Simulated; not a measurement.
# Distances in amorphous CGe₄Sb₄Te₁₀

Amorphous CGe₄Sb₄Te₁₀ at 6.54 g/cm³. 76 atoms were held at 1600 K for 0.7 ps with the machine-learned potential MACE-MP-0b2 and cooled to 300 K within 2.7 ps, a quench that leaves the atoms little time to order. After that cell and atoms were relaxed with PBE+D3(BJ), which took the density from 5.60 to 6.54 g/cm³. g(r) compares the number of pairs at each distance with that of a uniform spread of atoms; distances are smeared by 0.07 Å. Other pairs aren't drawn.

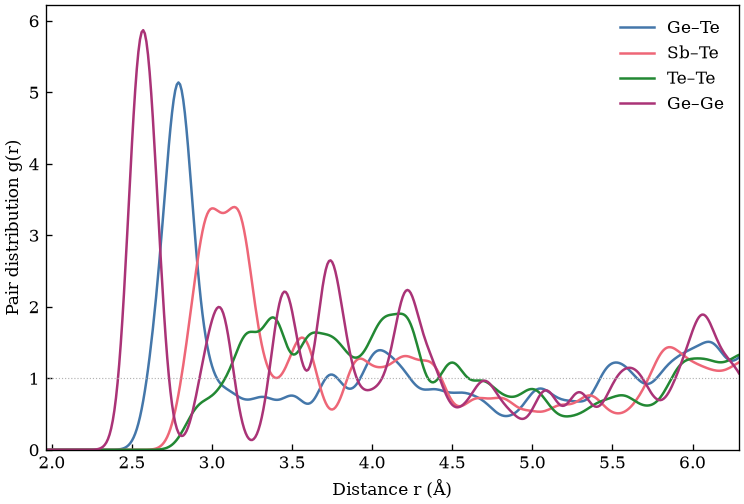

g(r) of Ge–Te peaks at 2.8 Å. The first shell has no sharp end: counted to 3.2 Å, a Ge atom has 2.9 Te neighbours on average, and 0.1 Å less or more makes that 2.7 or 3.0. g(r) of Sb–Te peaks at 3.1 Å. The first shell has no sharp end: counted to 3.8 Å, a Sb atom has 4.8 Te neighbours on average, and 0.1 Å less or more makes that 4.7 or 5.2. Beyond 6.3 Å, half the width of the box, the cell's own copies would show.

Values given without a source come from calculations.

The run (cell relaxation, PBE+D3(BJ), Ge4Sb4Te10C, 76 atoms, k-mesh 1×1×1, cutoff 420 eV) took 26 min on 4 threads of Arm Neoverse V2, shared host.
